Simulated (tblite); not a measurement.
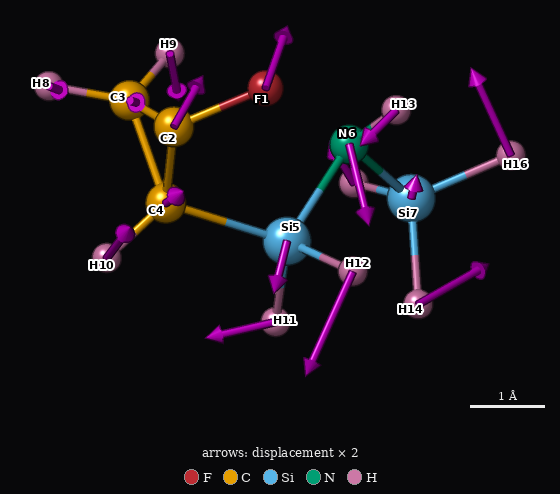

A relaxation of C3H9FNSi2 (multiplicity 2). The starting structure is drawn; purple arrows show the displacements, 2 times their true length. The two geometries are superimposed by the best rigid fit.

Style: ball-and-stick. Shown from a free direction.

The calculation used GFN2-xTB geometry optimisation, gas phase (tblite 0.8.0). 

> What happened in the run?

The energy falls by 18.0 kcal/mol in 106 geometry steps. The largest move after the best rigid fit is that of an H atom, 0.80 Å. Largest moves by element: H 0.80 Å, N 0.62 Å, F 0.60 Å, C 0.49 Å, Si 0.40 Å. Some distances before and after: C–C 1.516 → 1.455 Å, N–Si 1.783 → 1.724 Å, C–Si 1.858 → 1.901 Å, C–C 1.506 → 1.544 Å. Bond angles that change, for instance: Si–N–Si 107.0° → 131.0°, C–C–Si 112.8° → 122.1°, Si–C–H 120.2° → 114.4°. Among other motions, torsion angles change about C–Si by about 30°. The run took 0.8 s on 1 thread of Arm Neoverse V1, on a shared host.
